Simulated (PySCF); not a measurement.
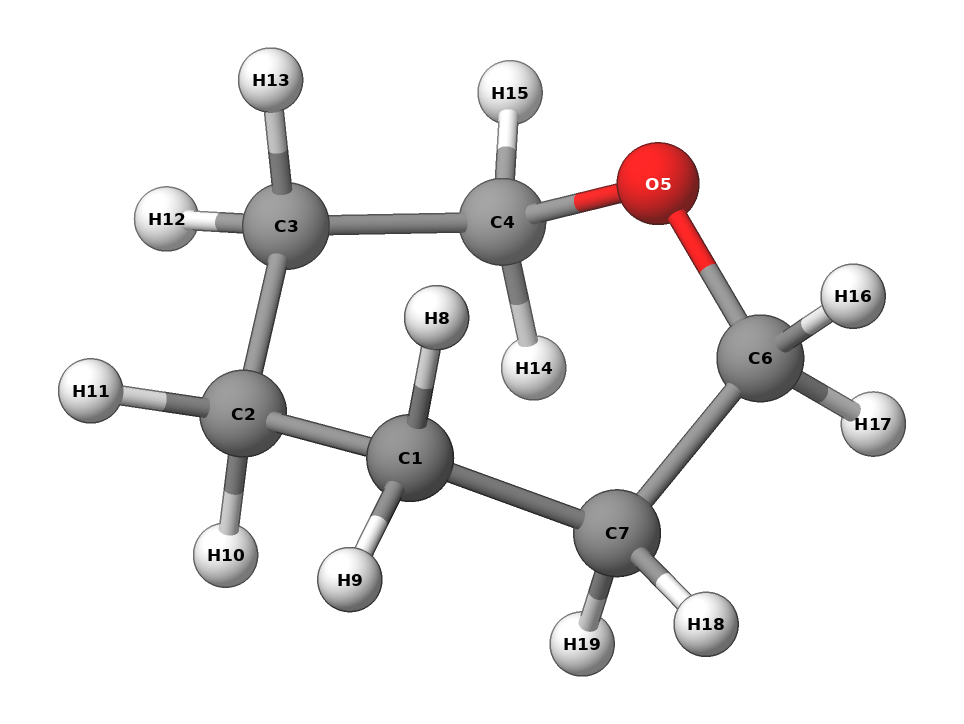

The computed structure is the end point of a PBE0-D3(BJ)/def2-SVP optimisation. No frequency run is at hand to confirm it as a minimum. Method: TDDFT ωB97X-D/def2-SVPD, vertical, gas phase, core orbitals frozen in the response (PySCF 2.14.0), and the same with a continuum solvent (IEF-PCM, Bondi radii x 1.2, gas-phase geometry).

How do dipole (D), HOMO–LUMO gap (eV), lowest singlet (eV) change in cyclohexane (ε = 2.0), acetonitrile (ε = 35.7)?

```
      medium  dipole (D)  HOMO–LUMO gap (eV)  lowest singlet (eV)
   gas phase        1.37               11.46                 7.38
 cyclohexane        1.56               11.53                 7.39
acetonitrile        1.96               11.63                 7.39
```

Time and hardware: 3 timed runs behind this (TDDFT wB97X-D/def2-SVPD; inputs of 19 atoms) took 44 to 61 s of wall time each, on one thread (processor not recorded).
